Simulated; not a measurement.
# A look at 61SiO₂–39Al₂O₃ (mol %) glass

A 61SiO₂–39Al₂O₃ (mol %) glass at 2.64 g/cm³. 106 atoms were held at 5000 K as a melt, then quenched to 300 K at 50 K/ps, with the pair potential of Pedone and co-workers (2006). After that cell and atoms were relaxed with PBE, which took the density from 2.58 to 2.64 g/cm³. The frame is the periodic cell; solids at its faces reach over the edge.

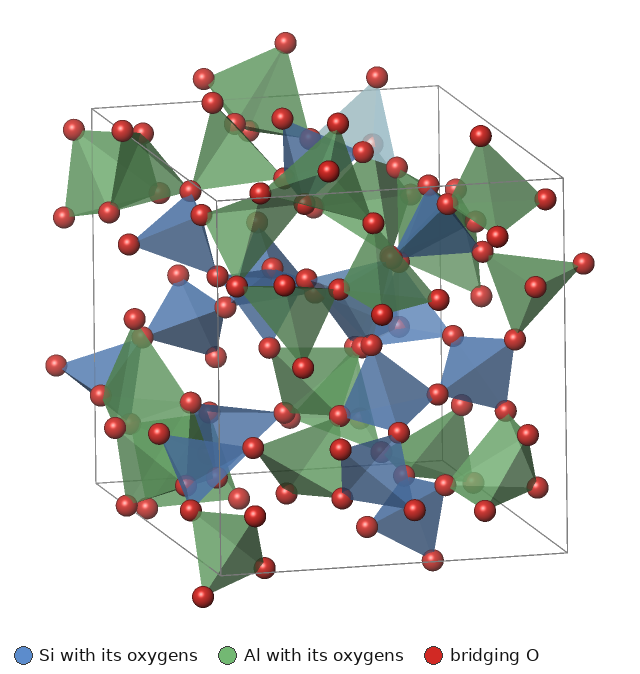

Each solid has a Si or Al atom inside and that atom's oxygens at its corners. All 67 oxygens bridge: they belong to two or more such atoms. Of the 115 pairs of neighbouring polyhedra, 107 share a corner and 8 an edge.

Unless a measurement is named, the values are calculated.

The run (cell relaxation, PBE, Al22Si17O67, 106 atoms, k-mesh 1×1×1, cutoff 420 eV) took 2.5 min on 4 threads of Arm Neoverse V2, shared host.
